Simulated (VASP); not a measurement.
# Run report: SrCdSiS$_{4}$, geometry relaxation (part 1 of 5)

The run: geometry relaxation of SrCdSiS$_{4}$ (Ama2, 14 atoms in the cell). Method and program: Kohn-Sham DFT of a periodic cell, PBE, VASP PAW PBE potentials, minimal, no spin polarisation (VASP 6.6.1).

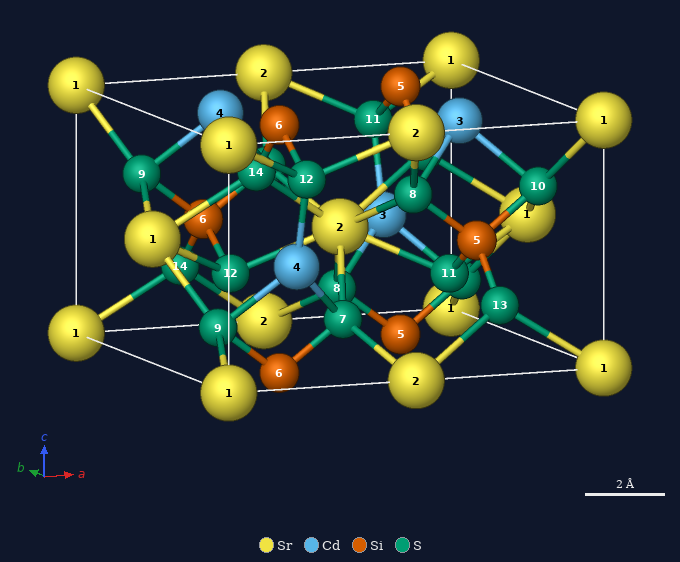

**Figure 1.** The structure as given in the input (ball-and-stick view of the cell 2 times as large as that of the calculation, set on its symmetry axes, seen slightly off an axis; atoms are numbered from 1 in the order of the input).

## INCAR
```
SYSTEM = SrCdSiS4
PREC     = Accurate       ! precision mode
ENCUT    = 300            ! plane-wave cutoff, eV
EDIFF    = 1E-6           ! SCF threshold, eV
ISMEAR   = 0              ! smearing method
SIGMA    = 0.03           ! smearing width, eV
LREAL    = .False.        ! projectors in reciprocal space
LASPH    = .True.         ! aspherical terms in the spheres
NELM     = 80             ! most SCF steps
ALGO     = Normal         ! electronic algorithm
ISIF     = 3              ! what is computed and relaxed
LWAVE    = .False.        ! write WAVECAR
LCHARG   = .False.        ! write CHGCAR
GGA      = PE             ! functional
IBRION   = 2              ! ionic algorithm
NSW      = 90             ! ionic steps
EDIFFG   = -0.01          ! ionic threshold
```

## KPOINTS
```
regular mesh
0
Gamma
  2 3 3
  0 0 0
```

## POSCAR
```
SrCdSiS4
1.0
   10.2821000000      0.0000000000      0.0000000000
    0.0000000000      5.0775500000      3.1849500000
    0.0000000000     -5.0775500000      3.1849500000
Sr Cd Si S
2 2 2 8
Direct
    0.0000000000      0.0000000000      0.0000000000
    0.5000000000      0.0000000000      0.0000000000
    0.7500000000      0.2738600000      0.6121400000
    0.2500000000      0.6121400000      0.2738600000
    0.7500000000      0.7057000000      0.2701000000
    0.2500000000      0.2701000000      0.7057000000
    0.4166000000      0.4641000000      0.9133000000
    0.5834000000      0.9133000000      0.4641000000
    0.0834000000      0.4641000000      0.9133000000
    0.9166000000      0.9133000000      0.4641000000
    0.7500000000      0.7091000000      0.9147000000
    0.2500000000      0.9147000000      0.7091000000
    0.7500000000      0.3282000000      0.1958000000
    0.2500000000      0.1958000000      0.3282000000
```

Launch command:
```bash
cat potpaw_PBE.64/Sr_sv/POTCAR potpaw_PBE.64/Cd/POTCAR potpaw_PBE.64/Si/POTCAR potpaw_PBE.64/S/POTCAR > POTCAR
mpirun -np 4 vasp_std > vasp.out
```

## OSZICAR
```
N       E                     dE             d eps       ncg     rms          rms(c)
DAV:   1     0.488376615460E+03    0.48838E+03   -0.34030E+04   960   0.970E+02
DAV:   2    -0.281307544014E+02   -0.51651E+03   -0.50281E+03  1184   0.258E+02
DAV:   3    -0.662489475008E+02   -0.38118E+02   -0.37969E+02  1224   0.688E+01
DAV:   4    -0.675462717446E+02   -0.12973E+01   -0.12952E+01  1528   0.116E+01
DAV:   5    -0.675865313076E+02   -0.40260E-01   -0.40251E-01  1432   0.152E+00    0.287E+01
DAV:   6    -0.644867868674E+02    0.30997E+01   -0.65510E+00  1264   0.167E+01    0.200E+01
DAV:   7    -0.643770306429E+02    0.10976E+00   -0.51687E+00  1144   0.871E+00    0.449E+00
DAV:   8    -0.642828177919E+02    0.94213E-01   -0.11442E+00  1160   0.598E+00    0.216E+00
DAV:   9    -0.642861504406E+02   -0.33326E-02   -0.61683E-02  1136   0.171E+00    0.753E-01
DAV:  10    -0.642871196019E+02   -0.96916E-03   -0.84759E-03  1304   0.344E-01    0.299E-01
DAV:  11    -0.642884499586E+02   -0.13304E-02   -0.35121E-03  1096   0.295E-01    0.134E-01
DAV:  12    -0.642884437306E+02    0.62280E-05   -0.46281E-04  1136   0.117E-01    0.892E-02
DAV:  13    -0.642885758791E+02   -0.13215E-03   -0.13850E-04  1048   0.497E-02    0.337E-02
DAV:  14    -0.642885970752E+02   -0.21196E-04   -0.32081E-05  1128   0.273E-02    0.105E-02
DAV:  15    -0.642885985228E+02   -0.14477E-05   -0.24389E-06   944   0.583E-03    0.591E-03
DAV:  16    -0.642886011539E+02   -0.26310E-05   -0.41726E-06   840   0.835E-03    0.647E-03
DAV:  17    -0.642886011360E+02    0.17922E-07   -0.37992E-07   728   0.241E-03
   1 F= -.64288601E+02 E0= -.64288601E+02  d E =-.642886E+02
       N       E                     dE             d eps       ncg     rms          rms(c)
DAV:   1    -0.652365763204E+02   -0.94798E+00   -0.24338E+01  1052   0.255E+01    0.801E+00
DAV:   2    -0.644771675826E+02    0.75941E+00   -0.22637E+00  1176   0.881E+00    0.295E+00
DAV:   3    -0.643421316616E+02    0.13504E+00   -0.28180E-01  1132   0.249E+00    0.242E+00
DAV:   4    -0.643191713160E+02    0.22960E-01   -0.57953E-02  1352   0.741E-01    0.117E+00
DAV:   5    -0.643158386484E+02    0.33327E-02   -0.23597E-02  1464   0.689E-01    0.550E-01
DAV:   6    -0.643164405907E+02   -0.60194E-03   -0.27704E-03  1448   0.202E-01    0.667E-02
DAV:   7    -0.643164038880E+02    0.36703E-04   -0.38514E-04  1336   0.735E-02    0.479E-02
DAV:   8    -0.643164078602E+02   -0.39722E-05   -0.23836E-05  1352   0.195E-02    0.230E-02
DAV:   9    -0.643164058523E+02    0.20079E-05   -0.86394E-06  1160   0.135E-02    0.935E-03
DAV:  10    -0.643164052021E+02    0.65024E-06   -0.10582E-06   736   0.516E-03
   2 F= -.64316405E+02 E0= -.64316405E+02  d E =-.278041E-01
       N       E                     dE             d eps       ncg     rms          rms(c)
DAV:   1    -0.645113151708E+02   -0.19491E+00   -0.43184E+00  1040   0.105E+01    0.330E+00
DAV:   2    -0.643709159014E+02    0.14040E+00   -0.41894E-01  1144   0.405E+00    0.119E+00
DAV:   3    -0.643469928841E+02    0.23923E-01   -0.61673E-02  1132   0.113E+00    0.872E-01
DAV:   4    -0.643447454431E+02    0.22474E-02   -0.92854E-03  1304   0.369E-01    0.417E-01
DAV:   5    -0.643443471248E+02    0.39832E-03   -0.39705E-03  1536   0.290E-01    0.264E-01
DAV:   6    -0.643445556714E+02   -0.20855E-03   -0.62591E-04  1560   0.881E-02    0.499E-02
DAV:   7    -0.643445662581E+02   -0.10587E-04   -0.39583E-05  1304   0.236E-02    0.113E-02
DAV:   8    -0.643445667689E+02   -0.51084E-06   -0.21331E-06   856   0.611E-03
   3 F= -.64344567E+02 E0= -.64344567E+02  d E =-.559656E-01
       N       E                     dE             d eps       ncg     rms          rms(c)
DAV:   1    -0.643518421948E+02   -0.72759E-02   -0.60510E-01   960   0.287E+00    0.625E-01
DAV:   2    -0.643499464863E+02    0.18957E-02   -0.25032E-02  1144   0.703E-01    0.232E-01
DAV:   3    -0.643493428243E+02    0.60366E-03   -0.12243E-03  1224   0.153E-01    0.164E-01
DAV:   4    -0.643491346535E+02    0.20817E-03   -0.54881E-04  1216   0.822E-02    0.786E-02
DAV:   5    -0.643491259511E+02    0.87024E-05   -0.72460E-05  1392   0.299E-02    0.415E-02
DAV:   6    -0.643491214577E+02    0.44934E-05   -0.17181E-05  1408   0.154E-02    0.160E-02
DAV:   7    -0.643491186925E+02    0.27652E-05   -0.25494E-06   872   0.704E-03    0.372E-03
DAV:   8    -0.643491186774E+02    0.15081E-07   -0.35793E-07   584   0.259E-03
   4 F= -.64349119E+02 E0= -.64349119E+02  d E =-.455191E-02
       N       E                     dE             d eps       ncg     rms          rms(c)
DAV:   1    -0.643535590368E+02   -0.44403E-02   -0.60583E-01   960   0.287E+00    0.624E-01
DAV:   2    -0.643516546669E+02    0.19044E-02   -0.25025E-02  1144   0.701E-01    0.231E-01
DAV:   3    -0.643510498010E+02    0.60487E-03   -0.12272E-03  1224   0.153E-01    0.163E-01
DAV:   4    -0.643508421719E+02    0.20763E-03   -0.54802E-04  1216   0.821E-02    0.788E-02
DAV:   5    -0.643508335347E+02    0.86372E-05   -0.72435E-05  1408   0.298E-02    0.416E-02
DAV:   6    -0.643508290455E+02    0.44892E-05   -0.17147E-05  1408   0.155E-02    0.160E-02
DAV:   7    -0.643508262887E+02    0.27569E-05   -0.25256E-06   872   0.702E-03    0.375E-03
DAV:   8    -0.643508262945E+02   -0.57698E-08   -0.36572E-07   584   0.260E-03
   5 F= -.64350826E+02 E0= -.64350826E+02  d E =-.625953E-02
       N       E                     dE             d eps       ncg     rms          rms(c)
DAV:   1    -0.643544852174E+02   -0.36589E-02   -0.52018E-01   960   0.258E+00    0.517E-01
DAV:   2    -0.643528152834E+02    0.16699E-02   -0.11636E-02  1192   0.523E-01    0.184E-01
DAV:   3    -0.643522278592E+02    0.58742E-03   -0.83175E-04  1184   0.126E-01    0.121E-01
DAV:   4    -0.643520173948E+02    0.21046E-03   -0.45807E-04  1240   0.814E-02    0.505E-02
DAV:   5    -0.643520083298E+02    0.90650E-05   -0.48973E-05  1312   0.282E-02    0.333E-02
DAV:   6    -0.643520041526E+02    0.41772E-05   -0.98709E-06  1248   0.130E-02    0.104E-02
DAV:   7    -0.643520028259E+02    0.13267E-05   -0.11930E-06   672   0.583E-03    0.289E-03
DAV:   8    -0.643520028056E+02    0.20330E-07   -0.39548E-07   576   0.225E-03
   6 F= -.64352003E+02 E0= -.64352003E+02  d E =-.117651E-02
       N       E                     dE             d eps       ncg     rms          rms(c)
DAV:   1    -0.643521186972E+02   -0.11587E-03   -0.17531E-02   968   0.473E-01    0.948E-02
DAV:   2    -0.643520655365E+02    0.53161E-04   -0.39176E-04  1200   0.957E-02    0.333E-02
DAV:   3    -0.643520456705E+02    0.19866E-04   -0.28343E-05  1184   0.233E-02    0.218E-02
DAV:   4    -0.643520372812E+02    0.83893E-05   -0.15254E-05  1240   0.148E-02    0.929E-03
DAV:   5    -0.643520360959E+02    0.11852E-05   -0.13449E-06   664   0.515E-03    0.551E-03
DAV:   6    -0.643520353122E+02    0.78370E-06   -0.52429E-07   576   0.312E-03
   7 F= -.64352035E+02 E0= -.64352035E+02  d E =-.120902E-02
       N       E                     dE             d eps       ncg     rms          rms(c)
DAV:   1    -0.643527831846E+02   -0.74709E-03   -0.46124E-01   960   0.216E+00    0.291E-01
DAV:   2    -0.643528334065E+02   -0.50222E-04   -0.60425E-03  1160   0.324E-01    0.927E-02
DAV:   3    -0.643527235129E+02    0.10989E-03   -0.18614E-04  1176   0.592E-02    0.609E-02
DAV:   4    -0.643526750515E+02    0.48461E-04   -0.12226E-04  1240   0.434E-02    0.254E-02
DAV:   5    -0.643526730769E+02    0.19746E-05   -0.16593E-05  1212   0.164E-02    0.150E-02
DAV:   6    -0.643526720282E+02    0.10486E-05   -0.15250E-06   728   0.597E-03    0.818E-03
DAV:   7    -0.643526708696E+02    0.11586E-05   -0.84587E-07   636   0.411E-03    0.253E-03
DAV:   8    -0.643526707902E+02    0.79471E-07   -0.24814E-07   576   0.194E-03
   8 F= -.64352671E+02 E0= -.64352671E+02  d E =-.635478E-03
       N       E                     dE             d eps       ncg     rms          rms(c)
DAV:   1    -0.643527855013E+02   -0.11463E-03   -0.11332E-01   960   0.107E+00    0.143E-01
DAV:   2    -0.643528000242E+02   -0.14523E-04   -0.14811E-03  1160   0.160E-01    0.462E-02
DAV:   3    -0.643527730205E+02    0.27004E-04   -0.45855E-05  1176   0.294E-02    0.304E-02
DAV:   4    -0.643527602638E+02    0.12757E-04   -0.30257E-05  1232   0.216E-02    0.127E-02
DAV:   5    -0.643527591350E+02    0.11289E-05   -0.39946E-06   976   0.818E-03    0.727E-03
DAV:   6    -0.643527586519E+02    0.48312E-06   -0.45855E-07   568   0.325E-03
   9 F= -.64352759E+02 E0= -.64352759E+02  d E =-.723340E-03
       N       E                     dE             d eps       ncg     rms          rms(c)
DAV:   1    -0.643531002638E+02   -0.34113E-03   -0.43143E-01   960   0.200E+00    0.184E-01
DAV:   2    -0.643532532556E+02   -0.15299E-03   -0.40239E-03  1152   0.256E-01    0.658E-02
DAV:   3    -0.643532205370E+02    0.32719E-04   -0.96925E-05  1168   0.419E-02    0.459E-02
DAV:   4    -0.643532049078E+02    0.15629E-04   -0.39588E-05  1200   0.238E-02    0.224E-02
DAV:   5    -0.643532029987E+02    0.19091E-05   -0.53947E-06  1240   0.846E-03    0.107E-02
DAV:   6    -0.643532015552E+02    0.14435E-05   -0.11895E-06   640   0.499E-03    0.553E-03
DAV:   7    -0.643532005114E+02    0.10438E-05   -0.69244E-07   600   0.333E-03    0.206E-03
DAV:   8    -0.643532005134E+02   -0.19782E-08   -0.21514E-07   564   0.175E-03
  10 F= -.64353201E+02 E0= -.64353201E+02  d E =-.441862E-03
       N       E                     dE             d eps       ncg     rms          rms(c)
DAV:   1    -0.643532467473E+02   -0.46236E-04   -0.32906E-01   960   0.175E+00    0.161E-01
DAV:   2    -0.643533635228E+02   -0.11678E-03   -0.30650E-03  1152   0.223E-01    0.573E-02
DAV:   3    -0.643533384680E+02    0.25055E-04   -0.73791E-05  1168   0.366E-02    0.401E-02
DAV:   4    -0.643533262589E+02    0.12209E-04   -0.30560E-05  1216   0.209E-02    0.196E-02
DAV:   5    -0.643533245967E+02    0.16622E-05   -0.39356E-06  1040   0.741E-03    0.937E-03
DAV:   6    -0.643533233269E+02    0.12699E-05   -0.10618E-06   624   0.468E-03    0.481E-03
DAV:   7    -0.643533224631E+02    0.86378E-06   -0.60162E-07   576   0.316E-03
  11 F= -.64353322E+02 E0= -.64353322E+02  d E =-.563811E-03
       N       E                     dE             d eps       ncg     rms          rms(c)
DAV:   1    -0.643533062128E+02    0.17114E-04   -0.42553E-01   960   0.204E+00    0.167E-01
DAV:   2    -0.643536241184E+02   -0.31791E-03   -0.41367E-03  1152   0.251E-01    0.679E-02
DAV:   3    -0.643536080754E+02    0.16043E-04   -0.76979E-05  1248   0.347E-02    0.492E-02
DAV:   4    -0.643536002657E+02    0.78097E-05   -0.42150E-05  1240   0.232E-02    0.214E-02
DAV:   5    -0.643536019712E+02   -0.17054E-05   -0.69253E-06  1016   0.880E-03    0.901E-03
DAV:   6    -0.643536025066E+02   -0.53538E-06   -0.53305E-07   576   0.288E-03
  12 F= -.64353603E+02 E0= -.64353603E+02  d E =-.280043E-03
       N       E                     dE             d eps       ncg     rms          rms(c)
DAV:   1    -0.643535773775E+02    0.24594E-04   -0.66360E-02   968   0.805E-01    0.645E-02
DAV:   2    -0.643536277030E+02   -0.50325E-04   -0.65307E-04  1152   0.998E-02    0.278E-02
DAV:   3    -0.643536254621E+02    0.22409E-05   -0.12104E-05  1248   0.137E-02    0.204E-02
DAV:   4    -0.643536245967E+02    0.86544E-06   -0.66673E-06  1040   0.930E-03
  13 F= -.64353625E+02 E0= -.64353625E+02  d E =-.302134E-03
       N       E                     dE             d eps       ncg     rms          rms(c)
DAV:   1    -0.643537657577E+02   -0.14030E-03   -0.37193E-01   960   0.193E+00    0.144E-01
DAV:   2    -0.643539426060E+02   -0.17685E-03   -0.35800E-03  1128   0.246E-01    0.680E-02
DAV:   3    -0.643539092172E+02    0.33389E-04   -0.92246E-05  1256   0.386E-02    0.475E-02
DAV:   4    -0.643538891262E+02    0.20091E-04   -0.50066E-05  1264   0.273E-02    0.223E-02
DAV:   5    -0.643538876990E+02    0.14272E-05   -0.70267E-06  1168   0.951E-03    0.888E-03
DAV:   6    -0.643538866761E+02    0.10229E-05   -0.95145E-07   616   0.403E-03    0.473E-03
DAV:   7    -0.643538858654E+02    0.81066E-06   -0.40825E-07   564   0.248E-03
  14 F= -.64353886E+02 E0= -.64353886E+02  d E =-.261269E-03
       N       E                     dE             d eps       ncg     rms          rms(c)
DAV:   1    -0.643538455054E+02    0.41171E-04   -0.40459E-01   960   0.202E+00    0.150E-01
DAV:   2    -0.643540375715E+02   -0.19207E-03   -0.38854E-03  1128   0.256E-01    0.711E-02
DAV:   3    -0.643540012788E+02    0.36293E-04   -0.99467E-05  1256   0.400E-02    0.499E-02
DAV:   4    -0.643539794087E+02    0.21870E-04   -0.54676E-05  1264   0.286E-02    0.235E-02
DAV:   5    -0.643539778807E+02    0.15280E-05   -0.77766E-06  1208   0.997E-03    0.923E-03
DAV:   6    -0.643539767681E+02    0.11126E-05   -0.88029E-07   584   0.409E-03    0.485E-03
DAV:   7    -0.643539759209E+02    0.84726E-06   -0.47147E-07   564   0.263E-03
  15 F= -.64353976E+02 E0= -.64353976E+02  d E =-.351324E-03
       N       E                     dE             d eps       ncg     rms          rms(c)
DAV:   1    -0.643545055708E+02   -0.52880E-03   -0.46929E-01   960   0.225E+00    0.282E-01
DAV:   2    -0.643542366388E+02    0.26893E-03   -0.67386E-03  1144   0.369E-01    0.113E-01
DAV:   3    -0.643541118665E+02    0.12477E-03   -0.29113E-04  1256   0.727E-02    0.766E-02
DAV:   4    -0.643540729888E+02    0.38878E-04   -0.11158E-04  1184   0.385E-02    0.371E-02
DAV:   5    -0.643540786464E+02   -0.56576E-05   -0.17124E-05  1424   0.128E-02    0.162E-02
DAV:   6    -0.643540813207E+02   -0.26743E-05   -0.29686E-06   880   0.745E-03    0.769E-03
DAV:   7    -0.643540829839E+02   -0.16632E-05   -0.79996E-07   608   0.352E-03    0.250E-03
DAV:   8    -0.643540829330E+02    0.50826E-07   -0.24486E-07   552   0.201E-03
  16 F= -.64354083E+02 E0= -.64354083E+02  d E =-.107012E-03
       N       E                     dE             d eps       ncg     rms          rms(c)
DAV:   1    -0.643541464302E+02   -0.63446E-04   -0.41947E-02   960   0.675E-01    0.839E-02
DAV:   2    -0.643541267118E+02    0.19718E-04   -0.60217E-04  1144   0.111E-01    0.343E-02
DAV:   3    -0.643541150387E+02    0.11673E-04   -0.25723E-05  1256   0.215E-02    0.233E-02
DAV:   4    -0.643541088315E+02    0.62073E-05   -0.10210E-05  1184   0.117E-02    0.111E-02
DAV:   5    -0.643541074199E+02    0.14115E-05   -0.12109E-06   696   0.386E-03    0.450E-03
DAV:   6    -0.643541065106E+02    0.90937E-06   -0.50249E-07   536   0.304E-03
  17 F= -.64354107E+02 E0= -.64354107E+02  d E =-.130590E-03
       N       E                     dE             d eps       ncg     rms          rms(c)
DAV:   1    -0.643541071098E+02    0.31011E-06   -0.61488E-02   960   0.784E-01    0.866E-02
DAV:   2    -0.643541998497E+02   -0.92740E-04   -0.10644E-03  1128   0.114E-01    0.389E-02
DAV:   3    -0.643541959991E+02    0.38506E-05   -0.17998E-05  1168   0.160E-02    0.268E-02
DAV:   4    -0.643541930315E+02    0.29677E-05   -0.12134E-05  1080   0.115E-02    0.120E-02
DAV:   5    -0.643541930902E+02   -0.58742E-07   -0.21467E-06   652   0.477E-03
  18 F= -.64354193E+02 E0= -.64354193E+02  d E =-.865796E-04
       N       E                     dE             d eps       ncg     rms          rms(c)
DAV:   1    -0.643540941119E+02    0.98920E-04   -0.97082E-02   960   0.985E-01    0.109E-01
DAV:   2    -0.643542406688E+02   -0.14656E-03   -0.16884E-03  1128   0.144E-01    0.487E-02
DAV:   3    -0.643542347680E+02    0.59009E-05   -0.28672E-05  1216   0.201E-02    0.336E-02
DAV:   4    -0.643542302679E+02    0.45001E-05   -0.18696E-05  1112   0.142E-02    0.149E-02
DAV:   5    -0.643542304175E+02   -0.14964E-06   -0.33952E-06   828   0.584E-03
  19 F= -.64354230E+02 E0= -.64354230E+02  d E =-.123907E-03
       N       E                     dE             d eps       ncg     rms          rms(c)
DAV:   1    -0.643542277534E+02    0.25144E-05   -0.55770E-02   960   0.772E-01    0.104E-01
DAV:   2    -0.643543205811E+02   -0.92828E-04   -0.12614E-03  1136   0.126E-01    0.426E-02
DAV:   3    -0.643543134003E+02    0.71808E-05   -0.25469E-05  1200   0.196E-02    0.295E-02
DAV:   4    -0.643543096170E+02    0.37833E-05   -0.15149E-05  1136   0.139E-02    0.145E-02
DAV:   5    -0.643543103159E+02   -0.69889E-06   -0.24416E-06   672   0.562E-03
  20 F= -.64354310E+02 E0= -.64354310E+02  d E =-.798984E-04
       N       E                     dE             d eps       ncg     rms          rms(c)
DAV:   1    -0.643542242093E+02    0.85408E-04   -0.75951E-02   960   0.901E-01    0.122E-01
DAV:   2    -0.643543518571E+02   -0.12765E-03   -0.17112E-03  1136   0.146E-01    0.484E-02
DAV:   3    -0.643543424551E+02    0.94020E-05   -0.34381E-05  1208   0.227E-02    0.335E-02
DAV:   4    -0.643543377503E+02    0.47048E-05   -0.20091E-05  1200   0.158E-02    0.166E-02
DAV:   5    -0.643543387105E+02   -0.96022E-06   -0.32917E-06   848   0.633E-03
  21 F= -.64354339E+02 E0= -.64354339E+02  d E =-.108293E-03
       N       E                     dE             d eps       ncg     rms          rms(c)
DAV:   1    -0.643543593962E+02   -0.21646E-04   -0.10738E-02   960   0.341E-01    0.458E-02
DAV:   2    -0.643543827830E+02   -0.23387E-04   -0.26516E-04  1152   0.558E-02    0.174E-02
DAV:   3    -0.643543818308E+02    0.95227E-06   -0.43892E-06  1008   0.797E-03
  22 F= -.64354382E+02 E0= -.64354382E+02  d E =-.431202E-04
       N       E                     dE             d eps       ncg     rms          rms(c)
DAV:   1    -0.643542841289E+02    0.98654E-04   -0.96753E-02   960   0.102E+00    0.129E-01
DAV:   2    -0.643544887452E+02   -0.20462E-03   -0.22825E-03  1120   0.165E-01    0.592E-02
```

Run time: the PBE cell relaxation behind this (14 atoms in its input) took 7 min of wall time on 4 MPI ranks of AMD EPYC 7R13 (Zen 3). The host was shared with other jobs, which can slow a run.
